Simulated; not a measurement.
# Geometry relaxation, with input and output: HfSiH5Cl2O2F (part 1 of 2)

- system: HfSiH5Cl2O2F
- method: RHF/def2-SVP

The input holds or restrains some coordinates. It belongs to a series of runs on one base structure; here: pulled along the bonds that form and break, towards end B. Figures and captions count atoms from 1; the log counts them from 0 in places.

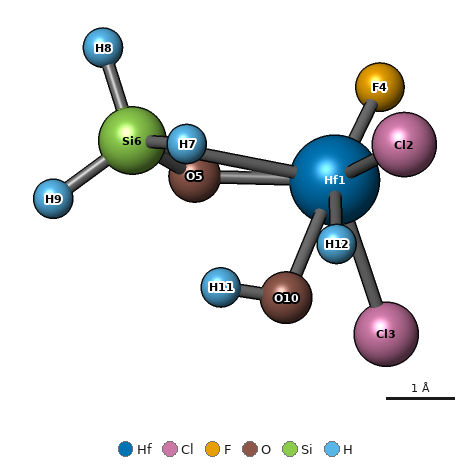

**Figure 1.** The starting structure (ball-and-stick view, seen at a tilt; atoms are numbered from 1 in the order of the input). Sticks mark near contacts.

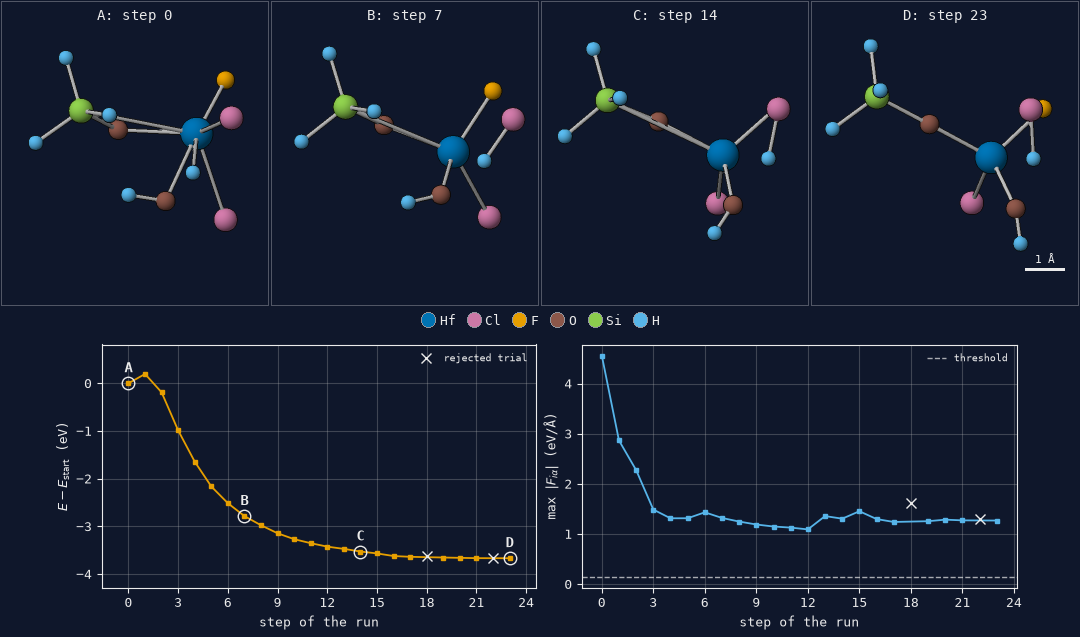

**Figure 2.** Frames of the restrained relaxation (ball-and-stick view, seen at a tilt) above the curves, on which the letters mark them (the first geometry is step 0 here and step 1 in the log).

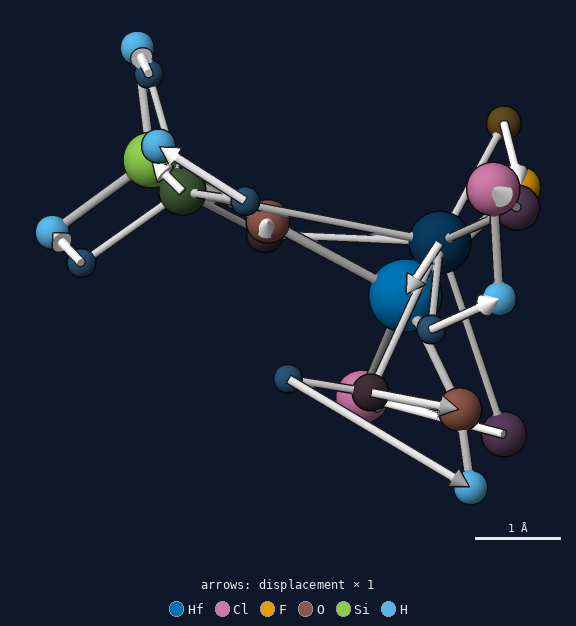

**Figure 3.** Start (faint) and end (solid) with the displacements as white arrows, at true length (ball-and-stick view, seen at a tilt). The two geometries are laid on each other by the best rigid fit. H11 moves most after the best rigid fit: 2.51 Å. Largest moves by element: H 2.51 Å, Cl 2.13 Å, O 1.07 Å, F 1.03 Å, Hf 0.75 Å, Si 0.54 Å. Distances before and after: Hf1–Cl2 2.870 → 3.719 Å, Hf1–H12 2.546 → 3.274 Å, Cl2–H12 1.796 → 1.323 Å, Hf1–O10 2.370 → 2.020 Å. New bonds form: Cl2–H12 (1.80 → 1.32 Å). Bonds break: Hf1–Cl2 (2.87 → 3.72 Å). Among the angles that change: F4–Hf1–O10 176.6° → 111.9°, Hf1–O5–Si6 125.0° → 177.5°, Si6–Hf1–O10 67.1° → 110.5°. The energy falls by 3.668 eV in 23 geometry steps. Largest force component: 4.6 eV/Å at the start, 1.3 eV/Å at the end. The line search rejected the trial steps at points 18, 22 (counted from 0) and went back. (Atoms are counted from 1 in the order of the input.)

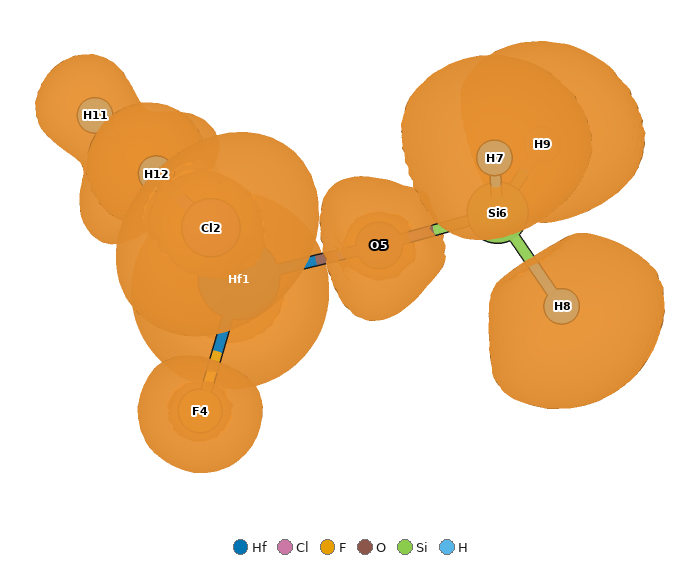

**Figure 4.** Isosurface of the ELF at 0.75 (orange), seen from the side. Only the valence region is drawn (cores and ρ < 0.01 e/Å³ removed). Profiles from the grid: Hf1···Cl2 (3.72 Å): the ELF is only about 0 between them; a non-bonded, intermolecular contact.

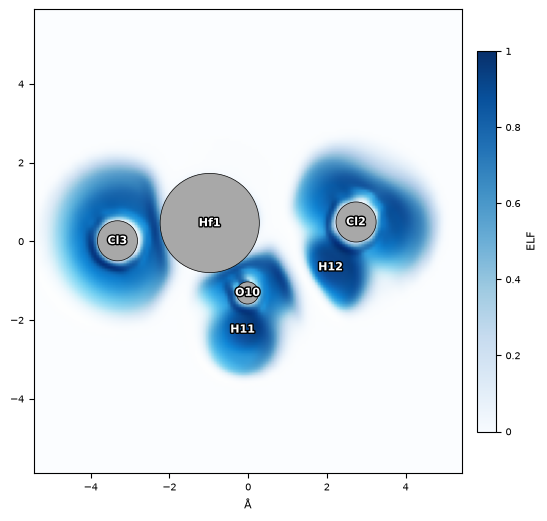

**Figure 5.** Electron localisation function on the plane of atoms Cl3, Hf1 and O10. Grey discs, where drawn, cover atomic cores. Atoms in the plane: Hf, Cl, O and H. Hf–Cl (2.39 Å): the ELF peaks at about 0.90 in the valence shell of Cl, 0.8 Å from its nucleus, and is about 0.35 at the midpoint. Hf–O (2.02 Å): the ELF peaks at about 0.85 in the valence shell of O, 0.6 Å from its nucleus, and drops to about 0.15 between the two atoms.

The input that produced these results follows, with the program's output.

Input
```yaml
crystal:
  periodic: [false, false, false]
  atoms:
    - { symbol: Hf, position_ang: [0.0, 0.0, 0.0] }
    - { symbol: Cl, position_ang: [0.0, 0.0, 2.87] }
    - { symbol: Cl, position_ang: [2.3764, 0.0, -0.8392] }
    - { symbol: F, position_ang: [-0.9326, 1.6157, -0.6593] }
    - { symbol: O, position_ang: [-0.975, -1.6891, -0.6893] }
    - { symbol: Si, position_ang: [-1.8567, -2.7511, 0.2684] }
    - { symbol: H, position_ang: [-1.4471, -2.6052, 1.6622] }
    - { symbol: H, position_ang: [-3.2801, -2.4505, 0.1462] }
    - { symbol: H, position_ang: [-1.6101, -4.1218, -0.1696] }
    - { symbol: O, position_ang: [1.237, -1.8784, 0.7473] }
    - { symbol: H, position_ang: [0.6706, -2.7104, 0.6628] }
    - { symbol: H, position_ang: [0.8649, -1.3134, 2.002] }
basis:
  gaussian: { orbitals: def2-SVP }
hamiltonian:
  xc: hf
relax:
  f_tol: 0.15
  max_steps: 25
  restrain:
    - { distance: [0, 9], at: 2.07, k: 30.0 }
    - { distance: [11, 1], at: 1.37, k: 30.0 }
    - { distance: [0, 1], at: 3.72, k: 30.0 }
    - { distance: [11, 9], at: 2.21, k: 30.0 }
output:
  orbitals: {}
```

Run as:
```bash
dft run input.yaml --threads 4 --pin off --max-ram 5120MiB --backend cpu --events-out ev --progress --plain --runs-dir out
```

Output
```
The last accepted step is kept in [file] (removed where the run ends without a failure and the disk answers)
Engine: dft, x86_64-unknown-linux-gnu
Functional definition: HF
  exchange = exact_x
  correlation = 0
1544 factors; integrals over basis functions are off by at most 6.0e-4 eV
mean field evaluation 1: about -41002.4871 eV, gradient 6.2e1 eV
mean field evaluation 2: about -41002.6155 eV, gradient 6.2e1 eV
mean field evaluation 4: about -41010.9865 eV, gradient 4.1e0 eV
mean field evaluation 8: about -41011.0756 eV, gradient 6.1e-1 eV
mean field -41011.07715366 eV, -1507.1292870907 hartree, gradient 6.6e-5 eV, S^2 0.000000; 0 other end points of the search recorded, 0 dependent functions left out
the calculation of the forces begins
reference -41011.07715366 eV, -1507.1292870907 hartree; 45, 45 occupied and 108, 108 virtual orbitals, 1544 factors
relax step   1: F+E_penalty+E_count = -41011.07715366 eV  Δ(F+E_penalty+E_count) = +0.000e0 eV  max|allowed force component| = 4.559e0 eV/Å  E_restraint = 24.14537033 eV  max|allowed force component, restraints' pulls added| = 2.378e1 eV/Å  Δτ_max = 0.0000 Å  (41 SCF iters, accepted)
  distance Hf 0 - O 9 = 2.3700 Å
  distance H 11 - Cl 1 = 1.7962 Å
  distance Hf 0 - Cl 1 = 2.8700 Å
  distance H 11 - O 9 = 1.4255 Å
these checks for a lower state are left out or cut short: starts, cluster_reference, orbital_swaps, neighbouring_geometries, increment
1544 factors; integrals over basis functions are off by at most 6.1e-4 eV
mean field evaluation 16: about -41010.6378 eV, gradient 2.6e-1 eV
mean field -41010.88130284 eV, -1507.1220897055 hartree, gradient 1.1e-5 eV, S^2 0.000000; 0 other end points of the search recorded, 0 dependent functions left out
[... from here on the field's lines of each further geometry are left out, up to the last ...]
relax step   2: F+E_penalty+E_count = -41010.88130284 eV  Δ(F+E_penalty+E_count) = +1.959e-1 eV  max|allowed force component| = 2.866e0 eV/Å  E_restraint = 10.41135151 eV  max|allowed force component, restraints' pulls added| = 1.827e1 eV/Å  Δτ_max = 0.1950 Å  (43 SCF iters, accepted)
relax step   3: F+E_penalty+E_count = -41011.26625139 eV  Δ(F+E_penalty+E_count) = -3.849e-1 eV  max|allowed force component| = 2.274e0 eV/Å  E_restraint = 3.00559600 eV  max|allowed force component, restraints' pulls added| = 9.320e0 eV/Å  Δτ_max = 0.1948 Å  (42 SCF iters, accepted)
relax step   4: F+E_penalty+E_count = -41012.06510800 eV  Δ(F+E_penalty+E_count) = -7.989e-1 eV  max|allowed force component| = 1.488e0 eV/Å  E_restraint = 0.22564679 eV  max|allowed force component, restraints' pulls added| = 3.131e0 eV/Å  Δτ_max = 0.1942 Å  (43 SCF iters, accepted)
relax step   5: F+E_penalty+E_count = -41012.72029006 eV  Δ(F+E_penalty+E_count) = -6.552e-1 eV  max|allowed force component| = 1.314e0 eV/Å  E_restraint = 0.11791943 eV  max|allowed force component, restraints' pulls added| = 1.850e0 eV/Å  Δτ_max = 0.1998 Å  (38 SCF iters, accepted)
relax step   6: F+E_penalty+E_count = -41013.24051216 eV  Δ(F+E_penalty+E_count) = -5.202e-1 eV  max|allowed force component| = 1.315e0 eV/Å  E_restraint = 0.03589181 eV  max|allowed force component, restraints' pulls added| = 6.990e-1 eV/Å  Δτ_max = 0.1948 Å  (37 SCF iters, accepted)
relax step   7: F+E_penalty+E_count = -41013.59117093 eV  Δ(F+E_penalty+E_count) = -3.507e-1 eV  max|allowed force component| = 1.433e0 eV/Å  E_restraint = 0.04211620 eV  max|allowed force component, restraints' pulls added| = 6.854e-1 eV/Å  Δτ_max = 0.1945 Å  (38 SCF iters, accepted)
relax step   8: F+E_penalty+E_count = -41013.86151664 eV  Δ(F+E_penalty+E_count) = -2.703e-1 eV  max|allowed force component| = 1.321e0 eV/Å  E_restraint = 0.05404763 eV  max|allowed force component, restraints' pulls added| = 4.863e-1 eV/Å  Δτ_max = 0.1950 Å  (38 SCF iters, accepted)
relax step   9: F+E_penalty+E_count = -41014.05341020 eV  Δ(F+E_penalty+E_count) = -1.919e-1 eV  max|allowed force component| = 1.249e0 eV/Å  E_restraint = 0.06051432 eV  max|allowed force component, restraints' pulls added| = 3.935e-1 eV/Å  Δτ_max = 0.1924 Å  (38 SCF iters, accepted)
relax step  10: F+E_penalty+E_count = -41014.22189274 eV  Δ(F+E_penalty+E_count) = -1.685e-1 eV  max|allowed force component| = 1.190e0 eV/Å  E_restraint = 0.06230226 eV  max|allowed force component, restraints' pulls added| = 5.256e-1 eV/Å  Δτ_max = 0.2000 Å  (37 SCF iters, accepted)
relax step  11: F+E_penalty+E_count = -41014.34546054 eV  Δ(F+E_penalty+E_count) = -1.236e-1 eV  max|allowed force component| = 1.150e0 eV/Å  E_restraint = 0.06104428 eV  max|allowed force component, restraints' pulls added| = 4.088e-1 eV/Å  Δτ_max = 0.2000 Å  (37 SCF iters, accepted)
relax step  12: F+E_penalty+E_count = -41014.42949200 eV  Δ(F+E_penalty+E_count) = -8.403e-2 eV  max|allowed force component| = 1.128e0 eV/Å  E_restraint = 0.05671323 eV  max|allowed force component, restraints' pulls added| = 4.757e-1 eV/Å  Δτ_max = 0.1948 Å  (37 SCF iters, accepted)
relax step  13: F+E_penalty+E_count = -41014.50193193 eV  Δ(F+E_penalty+E_count) = -7.244e-2 eV  max|allowed force component| = 1.092e0 eV/Å  E_restraint = 0.05900884 eV  max|allowed force component, restraints' pulls added| = 4.487e-1 eV/Å  Δτ_max = 0.2000 Å  (38 SCF iters, accepted)
relax step  14: F+E_penalty+E_count = -41014.54909119 eV  Δ(F+E_penalty+E_count) = -4.716e-2 eV  max|allowed force component| = 1.358e0 eV/Å  E_restraint = 0.04593347 eV  max|allowed force component, restraints' pulls added| = 5.694e-1 eV/Å  Δτ_max = 0.1946 Å  (38 SCF iters, accepted)
relax step  15: F+E_penalty+E_count = -41014.60408858 eV  Δ(F+E_penalty+E_count) = -5.500e-2 eV  max|allowed force component| = 1.306e0 eV/Å  E_restraint = 0.04841952 eV  max|allowed force component, restraints' pulls added| = 4.105e-1 eV/Å  Δτ_max = 0.1960 Å  (37 SCF iters, accepted)
relax step  16: F+E_penalty+E_count = -41014.64433486 eV  Δ(F+E_penalty+E_count) = -4.025e-2 eV  max|allowed force component| = 1.455e0 eV/Å  E_restraint = 0.05046217 eV  max|allowed force component, restraints' pulls added| = 6.223e-1 eV/Å  Δτ_max = 0.1946 Å  (37 SCF iters, accepted)
relax step  17: F+E_penalty+E_count = -41014.69870835 eV  Δ(F+E_penalty+E_count) = -5.437e-2 eV  max|allowed force component| = 1.299e0 eV/Å  E_restraint = 0.06158978 eV  max|allowed force component, restraints' pulls added| = 2.305e-1 eV/Å  Δτ_max = 0.2000 Å  (37 SCF iters, accepted)
relax step  18: F+E_penalty+E_count = -41014.71507247 eV  Δ(F+E_penalty+E_count) = -1.636e-2 eV  max|allowed force component| = 1.241e0 eV/Å  E_restraint = 0.06227727 eV  max|allowed force component, restraints' pulls added| = 2.750e-1 eV/Å  Δτ_max = 0.1935 Å  (39 SCF iters, accepted)
relax step  19: F+E_penalty+E_count = -41014.70148128 eV  Δ(F+E_penalty+E_count) = +1.359e-2 eV  max|allowed force component| = 1.619e0 eV/Å  E_restraint = 0.04940722 eV  max|allowed force component, restraints' pulls added| = 7.022e-1 eV/Å  Δτ_max = 0.1960 Å  (37 SCF iters, rejected (line search))
relax step  20: F+E_penalty+E_count = -41014.72990833 eV  Δ(F+E_penalty+E_count) = -1.484e-2 eV  max|allowed force component| = 1.256e0 eV/Å  E_restraint = 0.06623189 eV  max|allowed force component, restraints' pulls added| = 1.373e-1 eV/Å  Δτ_max = 0.0980 Å  (38 SCF iters, accepted)
relax step  21: F+E_penalty+E_count = -41014.73692001 eV  Δ(F+E_penalty+E_count) = -7.012e-3 eV  max|allowed force component| = 1.286e0 eV/Å  E_restraint = 0.06801593 eV  max|allowed force component, restraints' pulls added| = 1.698e-1 eV/Å  Δτ_max = 0.0954 Å  (38 SCF iters, accepted)
relax step  22: F+E_penalty+E_count = -41014.74316901 eV  Δ(F+E_penalty+E_count) = -6.249e-3 eV  max|allowed force component| = 1.273e0 eV/Å  E_restraint = 0.06923015 eV  max|allowed force component, restraints' pulls added| = 2.159e-2 eV/Å  Δτ_max = 0.1384 Å  (38 SCF iters, accepted)
relax step  23: F+E_penalty+E_count = -41014.73814455 eV  Δ(F+E_penalty+E_count) = +5.024e-3 eV  max|allowed force component| = 1.298e0 eV/Å  E_restraint = 0.06816627 eV  max|allowed force component, restraints' pulls added| = 7.775e-1 eV/Å  Δτ_max = 0.1616 Å  (37 SCF iters, rejected (line search))
the calculation of the forces begins
reference -41014.74501758 eV, -1507.2640786035 hartree; 45, 45 occupied and 108, 108 virtual orbitals, 1544 factors
relax step  24: F+E_penalty+E_count = -41014.74501758 eV  Δ(F+E_penalty+E_count) = -1.849e-3 eV  max|allowed force component| = 1.269e0 eV/Å  E_restraint = 0.06970815 eV  max|allowed force component, restraints' pulls added| = 5.114e-2 eV/Å  Δτ_max = 0.0788 Å  (38 SCF iters, accepted)
  distance Hf 0 - O 9 = 2.0204 Å
  distance H 11 - Cl 1 = 1.3232 Å
  distance Hf 0 - Cl 1 = 3.7195 Å
  distance H 11 - O 9 = 2.2093 Å
1544 factors; integrals over basis functions are off by at most 8.1e-4 eV
mean field evaluation 224: about -41014.5449 eV, gradient 1.2e0 eV
mean field -41014.74501758 eV, -1507.2640786035 hartree, gradient 1.1e-5 eV, S^2 0.000000; 1 other end points of the search recorded, 0 dependent functions left out
the calculation of the forces begins
reference -41014.74501758 eV, -1507.2640786035 hartree; 45, 45 occupied and 108, 108 virtual orbitals, 1544 factors
Total energy: -41014.74501758 eV, -1507.2640786035 hartree
Atom 0 at     0.447484    -0.587347    -0.209502 Å, force     1.033766    -0.384720     0.961087 eV/Å
Atom 1 at    -0.402446    -0.441306     3.408598 Å, force     1.269015    -0.419337    -0.417015 eV/Å
Atom 2 at     1.401607    -0.767619    -2.390314 Å, force    -0.001357    -0.006197     0.002699 eV/Å
Atom 3 at    -0.075386     1.240651     0.023825 Å, force     0.001691    -0.009591     0.011210 eV/Å
Atom 4 at    -1.085458    -1.761016    -0.148162 Å, force     0.006812    -0.019484     0.007195 eV/Å
Atom 5 at    -2.374591    -2.796029    -0.034412 Å, force    -0.009799     0.005617    -0.009936 eV/Å
Atom 6 at    -2.562626    -3.197748     1.375136 Å, force     0.002608     0.000284    -0.000090 eV/Å
Atom 7 at    -3.594009    -2.121366    -0.527010 Å, force     0.004952     0.001838     0.003093 eV/Å
Atom 8 at    -2.108446    -3.995759    -0.857627 Å, force    -0.000326     0.004619     0.004700 eV/Å
Atom 9 at     1.862931    -1.143504     1.120620 Å, force    -1.020437     0.384803    -0.922696 eV/Å
Atom 10 at     2.735286    -1.493837     1.205329 Å, force    -0.051138     0.032602    -0.004506 eV/Å
Atom 11 at     0.802953    -0.839320     3.035019 Å, force    -1.235788     0.409566     0.364257 eV/Å
Dipole moment:     0.288300    -0.478085     0.217267 e Å
```

Trajectory as extended XYZ (Å, eV, eV/Å), 18 of the 24 frames kept, from step=1 to step=24
```
12
Properties=species:S:1:pos:R:3:forces:R:3 step=1 energy=-41011.07715
Hf    0.0000    0.0000    0.0000    1.7691  -2.7372  -0.8880
Cl    0.0000    0.0000    2.8700    0.3513  -0.4930  -2.4061
Cl    2.3764    0.0000   -0.8392   -1.7874   1.3001  -0.0688
F    -0.9326    1.6157   -0.6593    0.8169  -1.5354   0.7609
O    -0.9750   -1.6891   -0.6893   -0.0555   2.5390   1.7407
Si   -1.8567   -2.7511    0.2684   -0.1995   0.2111  -1.4071
H    -1.4471   -2.6052    1.6622    0.0976   0.0558   0.3962
H    -3.2801   -2.4505    0.1462   -0.3632   0.0860   0.0661
H    -1.6101   -4.1218   -0.1696    0.1578  -0.3361  -0.0382
O     1.2370   -1.8784    0.7473   -4.0165  -0.0004   4.5592
H     0.6706   -2.7104    0.6628    2.2203   2.4168   0.4045
H     0.8649   -1.3134    2.0020    1.0090  -1.5068  -3.1194
```

Time and hardware: the run behind this (12 atoms in its input) took 36 s (wall time) on 4 threads of Intel Xeon 6975P-C (Granite Rapids), with a peak memory of 0.49 GiB. The host was shared with other jobs. The program was a development build.
